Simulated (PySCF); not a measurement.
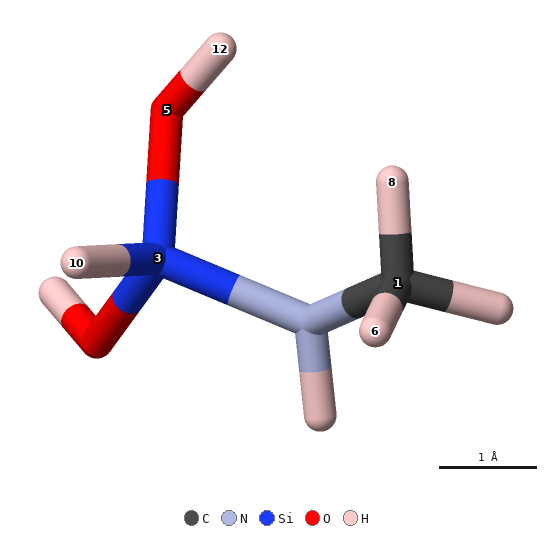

**Figure 1.** The starting structure (stick view, seen at a tilt; atoms are numbered from 1 in the order of the input).

## Run report: CH7NO2Si, geometry relaxation (part 1 of 2)

- system: CH7NO2Si, SMILES CN[SiH](O)O
- method: PBE0-D3(BJ)/def2-SVP geometry optimisation, gas phase (PySCF 2.14.0)

It belongs to a series of runs on one base structure; here: H on Si replaced by NHCH3.

Output:
```
step   0  E = -536.43938496  max force = 0.062620
step   1  E = -536.44840152  max force = 0.008027
step   2  E = -536.44884158  max force = 0.002481
step   3  E = -536.44903254  max force = 0.001523
step   4  E = -536.44918772  max force = 0.002204
step   5  E = -536.44939941  max force = 0.002579
step   6  E = -536.44965998  max force = 0.003766
step   7  E = -536.45020209  max force = 0.004969
step   8  E = -536.45054811  max force = 0.003611
step   9  E = -536.45133244  max force = 0.006177
step  10  E = -536.45161652  max force = 0.005958
step  11  E = -536.45224054  max force = 0.002698
step  12  E = -536.45275715  max force = 0.002829
step  13  E = -536.45296071  max force = 0.002244
step  14  E = -536.45307466  max force = 0.001351
step  15  E = -536.45312941  max force = 0.001259
step  16  E = -536.45319844  max force = 0.001304
step  17  E = -536.45326302  max force = 0.001176
step  18  E = -536.45331211  max force = 0.001274
step  19  E = -536.45335040  max force = 0.001060
step  20  E = -536.45338977  max force = 0.001129
step  21  E = -536.45342756  max force = 0.001223
step  22  E = -536.45345572  max force = 0.001510
step  23  E = -536.45347476  max force = 0.000948
step  24  E = -536.45348566  max force = 0.000509
step  25  E = -536.45349051  max force = 0.000560
step  26  E = -536.45349600  max force = 0.000498
step  27  E = -536.45350444  max force = 0.000438
optimisation converged
```

Trajectory as extended XYZ (Å, eV, eV/Å), 28 frames, from step=0 to step=27:
```
12
Properties=species:S:1:pos:R:3:forces:R:3 step=0 energy=-14597.25918
C     1.7634    0.0363    0.3512   -1.2662   1.9450  -0.7947
N     0.5338    0.6132   -0.2240    0.5357  -1.0176   0.6926
Si   -0.9511   -0.2622   -0.3949    2.1779  -0.2614   0.5193
O    -1.8944    0.7145   -1.2197   -3.2200   1.6040  -0.6545
O    -1.6208   -0.5308    1.0595   -0.4328  -0.4131   1.4403
H     2.2984   -0.5558   -0.3643    0.7510  -0.7768  -0.5766
H     2.4086    0.8619    0.6919    0.1287  -0.1643   0.1142
H     1.4949   -0.5525    1.1975   -0.1073  -0.8016   1.0458
H     0.7467    1.2607   -0.9553   -0.0329   0.5446  -0.5343
H    -0.8251   -1.5425   -1.0781    0.1684  -0.6645  -0.3393
H    -2.8109    0.8397   -0.8536    1.5110  -0.1401  -0.6552
H    -1.1039   -0.9108    1.7807   -0.2134   0.1457  -0.2577
12
Properties=species:S:1:pos:R:3:forces:R:3 step=1 energy=-14597.50453
C     1.7673   -0.0263    0.2600   -0.1062  -0.1500   0.0323
N     0.5567    0.5324   -0.2919    0.0525  -0.0173  -0.2664
Si   -0.9804   -0.2486   -0.3788   -0.1318   0.2638   0.1653
O    -2.0095    0.7800   -1.1876    0.3704  -0.4128   0.0038
O    -1.6314   -0.4592    1.1395   -0.0688   0.0813  -0.1349
H     2.3353   -0.6710   -0.4454   -0.0522   0.0353   0.1284
H     2.4471    0.7702    0.6032    0.0325  -0.0086   0.0330
H     1.5271   -0.6371    1.1520    0.0857   0.0558  -0.1455
H     0.7359    1.1956   -1.0422   -0.1098   0.0124   0.1006
H    -0.9568   -1.5775   -1.0476    0.0448   0.0107  -0.1160
H    -2.6483    1.1797   -0.5962   -0.1849   0.1642   0.1277
H    -1.1043   -0.8655    1.8281    0.0679  -0.0347   0.0717
12
Properties=species:S:1:pos:R:3:forces:R:3 step=2 energy=-14597.51651
C     1.7644   -0.0313    0.2502   -0.0594   0.0122  -0.0099
N     0.5545    0.5368   -0.2946    0.1009  -0.0644  -0.1010
Si   -0.9775   -0.2469   -0.3652   -0.0944   0.1053   0.0444
O    -2.0082    0.7602   -1.1858    0.0166  -0.1204   0.1276
O    -1.6300   -0.4511    1.1518   -0.0082   0.0006  -0.0421
H     2.3306   -0.6721   -0.4547   -0.0085   0.0016   0.0050
H     2.4502    0.7551    0.6068    0.0060  -0.0036   0.0085
H     1.5287   -0.6532    1.1301    0.0034  -0.0019  -0.0143
H     0.7164    1.2151   -1.0328   -0.0301   0.0376   0.0589
H    -0.9364   -1.5690   -1.0516    0.0236   0.0021  -0.0155
H    -2.6554    1.1768   -0.6061    0.0392   0.0204  -0.0633
H    -1.0984   -0.8478    1.8453    0.0110   0.0105   0.0018
12
Properties=species:S:1:pos:R:3:forces:R:3 step=3 energy=-14597.52170
C     1.7624   -0.0362    0.2351    0.0074   0.0453  -0.0100
N     0.5531    0.5403   -0.2959    0.0180  -0.0513  -0.0268
Si   -0.9765   -0.2471   -0.3502   -0.0098   0.0003  -0.0356
O    -2.0138    0.7342   -1.1830   -0.0783   0.0074   0.0536
O    -1.6272   -0.4432    1.1667   -0.0009  -0.0323   0.0165
H     2.3275   -0.6623   -0.4815    0.0209  -0.0091  -0.0376
H     2.4501    0.7396    0.6119   -0.0035  -0.0006  -0.0025
H     1.5284   -0.6792    1.0982   -0.0153  -0.0269   0.0376
H     0.6997    1.2424   -1.0130    0.0088   0.0448   0.0289
H    -0.9170   -1.5689   -1.0385    0.0073  -0.0057   0.0391
H    -2.6599    1.1759   -0.6215    0.0502   0.0033  -0.0496
H    -1.0880   -0.8228    1.8648   -0.0047   0.0247  -0.0136
12
Properties=species:S:1:pos:R:3:forces:R:3 step=4 energy=-14597.52593
C     1.7629   -0.0412    0.2138    0.0436   0.0367  -0.0084
N     0.5486    0.5416   -0.2960   -0.0295  -0.0520   0.0174
Si   -0.9785   -0.2519   -0.3347    0.0663  -0.0500  -0.0511
O    -2.0252    0.7019   -1.1804   -0.1133   0.0795  -0.0319
O    -1.6253   -0.4352    1.1844   -0.0201  -0.0452   0.0509
H     2.3325   -0.6377   -0.5245    0.0185   0.0003  -0.0405
H     2.4462    0.7246    0.6188   -0.0095   0.0054  -0.0075
H     1.5364   -0.7178    1.0531   -0.0191  -0.0239   0.0334
H     0.6793    1.2764   -0.9818    0.0238   0.0372   0.0121
H    -0.9000   -1.5801   -1.0087   -0.0059  -0.0054   0.0533
H    -2.6627    1.1789   -0.6395    0.0482  -0.0127  -0.0147
H    -1.0755   -0.7869    1.8887   -0.0029   0.0300  -0.0131
12
Properties=species:S:1:pos:R:3:forces:R:3 step=5 energy=-14597.53169
C     1.7671   -0.0474    0.1757    0.0720   0.0078  -0.0024
N     0.5388    0.5397   -0.2921   -0.0573  -0.0591   0.0414
Si   -0.9833   -0.2645   -0.3103    0.1253  -0.0586  -0.0197
O    -2.0428    0.6511   -1.1773   -0.1016   0.1090  -0.1326
O    -1.6286   -0.4243    1.2121   -0.0522  -0.0456   0.0597
H     2.3457   -0.5813   -0.6033    0.0063   0.0139  -0.0210
H     2.4371    0.7038    0.6284   -0.0104   0.0067  -0.0057
H     1.5599   -0.7841    0.9694   -0.0106  -0.0104   0.0065
H     0.6460    1.3263   -0.9212    0.0124   0.0223  -0.0048
H    -0.8794   -1.6063   -0.9509   -0.0141  -0.0028   0.0418
H    -2.6594    1.1817   -0.6654    0.0199  -0.0173   0.0423
H    -1.0623   -0.7219    1.9280    0.0104   0.0343  -0.0055
12
Properties=species:S:1:pos:R:3:forces:R:3 step=6 energy=-14597.53878
C     1.7773   -0.0554    0.1204    0.0718  -0.0178  -0.0080
N     0.5251    0.5323   -0.2798   -0.0339  -0.0813   0.0578
Si   -0.9903   -0.2843   -0.2763    0.1284  -0.0281   0.0408
O    -2.0626    0.5855   -1.1742   -0.0483   0.0867  -0.1936
O    -1.6436   -0.4097    1.2479   -0.0762  -0.0255   0.0371
H     2.3645   -0.4851   -0.7154   -0.0097   0.0220   0.0064
H     2.4269    0.6689    0.6418   -0.0084   0.0036   0.0019
H     1.6043   -0.8775    0.8358   -0.0038   0.0087  -0.0274
H     0.6005    1.3837   -0.8226   -0.0130   0.0082  -0.0199
H    -0.8553   -1.6438   -0.8671   -0.0132  -0.0010   0.0117
H    -2.6495    1.1764   -0.6968   -0.0214  -0.0155   0.0910
H    -1.0584   -0.6184    1.9796    0.0280   0.0400   0.0022
12
Properties=species:S:1:pos:R:3:forces:R:3 step=7 energy=-14597.55353
C     1.8007   -0.0746   -0.0446    0.0830  -0.0631  -0.0419
N     0.4965    0.5103   -0.2307    0.0458  -0.1570   0.1269
Si   -1.0005   -0.3342   -0.1734    0.0216   0.0584   0.1527
O    -2.1051    0.4067   -1.1492    0.0386  -0.0413  -0.2555
O    -1.6871   -0.3634    1.3470   -0.0447   0.0466  -0.0278
H     2.3774   -0.1700   -0.9867   -0.0291   0.0174   0.0614
H     2.4215    0.5018    0.6640    0.0055  -0.0117   0.0176
H     1.7138   -1.0923    0.3760   -0.0224   0.0812  -0.0676
H     0.5077    1.4881   -0.4908   -0.0495   0.0291  -0.0603
H    -0.7769   -1.7267   -0.6329    0.0029   0.0073  -0.0683
H    -2.6257    1.1190   -0.7754   -0.1009   0.0072   0.1500
H    -1.0836   -0.2921    2.0898    0.0493   0.0258   0.0128
12
Properties=species:S:1:pos:R:3:forces:R:3 step=8 energy=-14597.56294
C     1.8096   -0.0786   -0.0945    0.0246  -0.0529  -0.0628
N     0.4942    0.5030   -0.2065    0.0649  -0.0723   0.1228
Si   -1.0008   -0.3442   -0.1436   -0.0249   0.0477   0.1315
O    -2.1196    0.3511   -1.1422    0.1007  -0.0492  -0.1857
O    -1.6965   -0.3404    1.3748   -0.0261   0.0752  -0.0346
H     2.3770   -0.0550   -1.0460   -0.0259   0.0049   0.0549
H     2.4297    0.4215    0.6707   -0.0017  -0.0156   0.0192
H     1.7349   -1.1383    0.2044   -0.0063   0.0653  -0.0519
H     0.4955    1.5019   -0.3748   -0.0483   0.0050  -0.0582
H    -0.7485   -1.7401   -0.5720   -0.0022  -0.0057  -0.0735
H    -2.6414    1.0707   -0.7827   -0.0993  -0.0092   0.1254
H    -1.0954   -0.1787    2.1056    0.0442   0.0067   0.0128
12
Properties=species:S:1:pos:R:3:forces:R:3 step=9 energy=-14597.58429
C     1.8365   -0.0863   -0.1882   -0.2282   0.0239  -0.0477
N     0.5076    0.4783   -0.1258    0.0283   0.3176   0.0806
Si   -0.9979   -0.3519   -0.0910   -0.0718  -0.0753  -0.1089
O    -2.1359    0.2552   -1.1465    0.2447   0.0695   0.2330
O    -1.7141   -0.2502    1.4180    0.0064   0.1092  -0.1170
H     2.3817    0.2170   -1.0993    0.0165  -0.0170  -0.0165
H     2.4620    0.1873    0.6808   -0.0140  -0.0270   0.0159
H     1.7581   -1.1820   -0.2046    0.0778  -0.0844  -0.0105
H     0.4973    1.4959   -0.1277   -0.0099  -0.1313  -0.0384
H    -0.7092   -1.7491   -0.4892   -0.0018  -0.0442   0.0334
H    -2.7316    0.8888   -0.7326   -0.0574  -0.0834  -0.0430
H    -1.1159    0.0698    2.0992    0.0095  -0.0575   0.0191
12
Properties=species:S:1:pos:R:3:forces:R:3 step=10 energy=-14597.59202
C     1.8381   -0.0930   -0.1062   -0.1911   0.0268  -0.0301
N     0.5180    0.4914   -0.1405    0.0113   0.2543  -0.0915
Si   -0.9952   -0.3235   -0.1411   -0.0404  -0.0517  -0.1353
O    -2.1084    0.3503   -1.1815    0.1832   0.1183   0.3064
O    -1.7149   -0.2395    1.3636   -0.0844  -0.0255  -0.0348
H     2.4032    0.0675   -1.0409    0.0283  -0.0036  -0.0308
H     2.4531    0.2931    0.7264   -0.0025  -0.0134   0.0141
H     1.7483   -1.1791    0.0349    0.0619  -0.0858  -0.0073
H     0.5099    1.4947   -0.3066    0.0176  -0.1131   0.0264
H    -0.7497   -1.7193   -0.5824    0.0339  -0.0349   0.1074
H    -2.7627    0.8808   -0.7118   -0.0115  -0.0701  -0.0942
H    -1.1010   -0.0506    2.0792   -0.0064  -0.0014  -0.0303
12
Properties=species:S:1:pos:R:3:forces:R:3 step=11 energy=-14597.60900
C     1.8340   -0.0946   -0.1377    0.0256   0.0086  -0.0030
N     0.5219    0.5008   -0.1150   -0.0233  -0.0396  -0.0402
Si   -0.9822   -0.3245   -0.1177   -0.0826  -0.0035  -0.1387
O    -2.0766    0.3454   -1.1721    0.0683   0.1012   0.0943
O    -1.7417   -0.2181    1.3641   -0.0292  -0.0196   0.0661
H     2.3916    0.1300   -1.0642    0.0174   0.0125  -0.0147
H     2.4596    0.2266    0.7146    0.0274  -0.0082  -0.0008
H     1.7538   -1.1912   -0.0763   -0.0326   0.0046  -0.0071
H     0.5120    1.5059   -0.2439    0.0295   0.0305   0.0004
H    -0.7141   -1.7277   -0.5255    0.0277   0.0018   0.0893
H    -2.7768    0.8284   -0.7196   -0.0086  -0.0682  -0.0551
H    -1.1427   -0.0083    2.0864   -0.0196  -0.0201   0.0093
12
Properties=species:S:1:pos:R:3:forces:R:3 step=12 energy=-14597.62306
C     1.8367   -0.0967   -0.1888    0.1455  -0.0586  -0.0074
N     0.5388    0.5116   -0.0531   -0.0446  -0.1420  -0.0303
Si   -0.9664   -0.3079   -0.0777   -0.0555   0.0425  -0.0625
O    -2.0210    0.3624   -1.1664   -0.0212   0.0422  -0.0394
O    -1.7893   -0.1721    1.3690    0.0712  -0.0094   0.0718
H     2.3790    0.2446   -1.0888   -0.0106   0.0251   0.0013
H     2.4924    0.0849    0.6830    0.0031   0.0227  -0.0113
H     1.7367   -1.1901   -0.2839   -0.0443   0.0329   0.0170
H     0.5356    1.5204   -0.1311    0.0216   0.1071   0.0143
H    -0.6656   -1.7194   -0.4317   -0.0029   0.0011   0.0551
H    -2.8233    0.6888   -0.7462   -0.0178  -0.0236  -0.0392
H    -1.2149    0.0461    2.1090   -0.0443  -0.0399   0.0306
12
Properties=species:S:1:pos:R:3:forces:R:3 step=13 energy=-14597.62860
C     1.8392   -0.0960   -0.1917    0.1107  -0.0339  -0.0071
N     0.5456    0.5215   -0.0426   -0.0356  -0.1154  -0.0464
Si   -0.9636   -0.2918   -0.0707   -0.0092   0.0334   0.0508
O    -1.9982    0.3933   -1.1679   -0.0263   0.0258  -0.0531
O    -1.8019   -0.1723    1.3700    0.0687   0.0128   0.0071
H     2.3725    0.2408   -1.0990   -0.0142   0.0147   0.0056
H     2.5071    0.0844    0.6713   -0.0090   0.0232  -0.0086
H     1.7297   -1.1888   -0.2824   -0.0334   0.0290   0.0166
H     0.5488    1.5298   -0.1386    0.0064   0.0625   0.0301
H    -0.6593   -1.7071   -0.4059   -0.0097  -0.0063   0.0091
H    -2.8393    0.6555   -0.7811   -0.0185  -0.0158  -0.0171
H    -1.2420    0.0034    2.1318   -0.0299  -0.0299   0.0130
12
Properties=species:S:1:pos:R:3:forces:R:3 step=14 energy=-14597.63170
C     1.8450   -0.0920   -0.1966    0.0150   0.0093   0.0079
N     0.5511    0.5254   -0.0350   -0.0214  -0.0216  -0.0629
Si   -0.9624   -0.2799   -0.0631    0.0058   0.0006   0.0695
O    -1.9830    0.4159   -1.1682   -0.0085   0.0119  -0.0045
O    -1.8078   -0.1722    1.3743    0.0371   0.0398  -0.0438
H     2.3672    0.2474   -1.1091   -0.0062  -0.0050  -0.0017
H     2.5197    0.0926    0.6597   -0.0031   0.0081  -0.0039
H     1.7299   -1.1835   -0.2841    0.0007   0.0010   0.0095
H     0.5566    1.5350   -0.1341   -0.0071  -0.0031   0.0451
H    -0.6626   -1.6991   -0.3889   -0.0035  -0.0053  -0.0142
H    -2.8542    0.6207   -0.8146   -0.0031  -0.0134  -0.0063
H    -1.2607   -0.0376    2.1529   -0.0059  -0.0224   0.0054
12
Properties=species:S:1:pos:R:3:forces:R:3 step=15 energy=-14597.63319
C     1.8487   -0.0876   -0.1986   -0.0357   0.0326   0.0162
N     0.5534    0.5274   -0.0323    0.0084   0.0087  -0.0647
Si   -0.9613   -0.2731   -0.0592    0.0024  -0.0199   0.0442
O    -1.9738    0.4330   -1.1662    0.0061   0.0001   0.0089
O    -1.8093   -0.1691    1.3754    0.0045   0.0462  -0.0383
H     2.3631    0.2482   -1.1166    0.0006  -0.0128  -0.0076
H     2.5273    0.1066    0.6522    0.0015   0.0010  -0.0003
H     1.7344   -1.1795   -0.2766    0.0117  -0.0100   0.0043
H     0.5577    1.5377   -0.1280   -0.0052  -0.0179   0.0474
H    -0.6676   -1.6945   -0.3846    0.0025   0.0000  -0.0148
H    -2.8633    0.5945   -0.8372   -0.0036  -0.0076   0.0049
H    -1.2705   -0.0709    2.1648    0.0068  -0.0203   0.0000
```

Time and hardware: the PBE0-D3(BJ)/def2-SVP geometry optimisation behind this (12 atoms in its input) took 2 min on one thread of Arm Neoverse V1, with a peak memory of 0.44 GiB. The host was shared with other jobs, which can slow a run.
